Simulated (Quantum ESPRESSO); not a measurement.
# Energy and gap at +3 % biaxial strain: In2S2, 1 layer

How the rows were computed: Quantum ESPRESSO 7.5 driven by ASE, PBE, GBRV ultrasoft, ESM (bc1); atomic heights clamped; cell area 13.322 Å² at zero strain.

| strain (%) | energy (meV a cell) | gap on the mesh (eV) |
| --- | --- | --- |
| −3 | 89.83 | 2.014 |
| −1.5 | 20.69 | 1.826 |
| 0 | 0.00 | 1.641 |
| +1.5 | 21.78 | 1.466 |

One more run was made and is withheld. What are energy and gap at +3 %, and how stiff is the sheet?

**Fit.** About zero, E'' = (20.69 + 21.78 − 2 × 0.00)/1.5² = 18.88 meV per %² and E' = (21.78 − 20.69)/3 = 0.36 meV per %. With E = A K ε², where K = (C11 + C22)/2 + C12 (C11 + C12 for a hexagonal sheet), K = 18.88 × 10/(2 × 13.322) × 16.02 = 113 N/m. The parabola gives E(+3 %) = 0.00 + 3 × (0.36) + 4.5 × 18.88 = 86.0 meV. Continuing the last slope, the gap is 2 × 1.466 − 1.641 = 1.291 eV.

**Check.** E = 80.6 meV and the gap 1.304 eV. The parabola misses by +5.4 meV, too high, since bonds soften under tension. The gap's line misses by −0.013 eV.

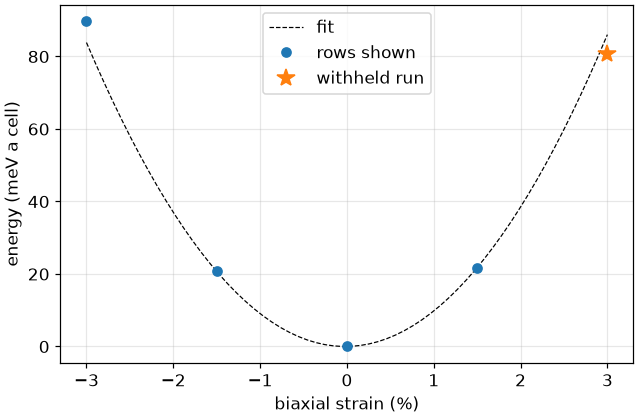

The rows shown, the fit and the withheld run.

Caveats: Clamped heights stiffen sheets with several planes. Semilocal gap, no spin-orbit coupling.

Cost of the run (Quantum ESPRESSO, whole script of 5 runs, PBE, InS, k-mesh 12×12×1, cutoff 40 Ry): 12 min of wall time on 2 MPI ranks of Arm Neoverse V1, shared host.
